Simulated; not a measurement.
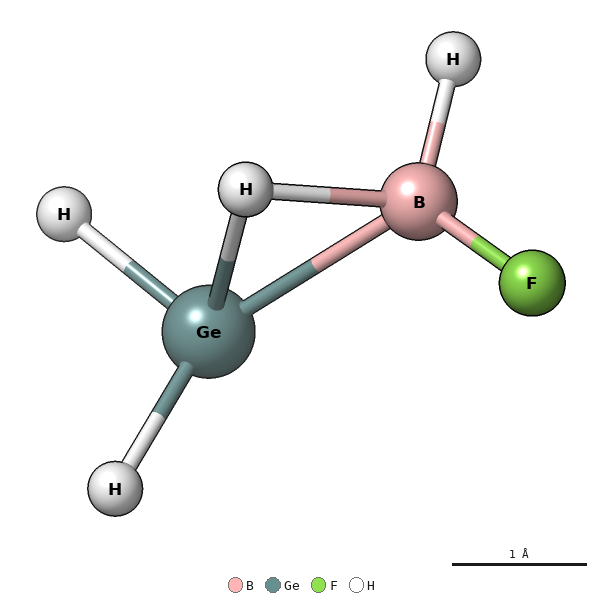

The picture shows a molecular structure as a ball-and-stick model. Every bond is drawn as one stick, whatever its order.

Computed geometry: PBE0-D4/def2-TZVP optimisation. No frequency run is at hand to confirm it as a minimum.

Q: Give the formula.

A: BFGeH₄, 7 atoms: 1 boron, 1 fluorine, 1 germanium and 4 hydrogen.

Q: What is the point group of this geometry?

A: C1.

The PBE0-D4/def2-TZVP run behind this (7 atoms in its input) took 15 s of wall time on 2 threads of Arm Neoverse V2. The host was shared, so the time is rough. The program was a development build.
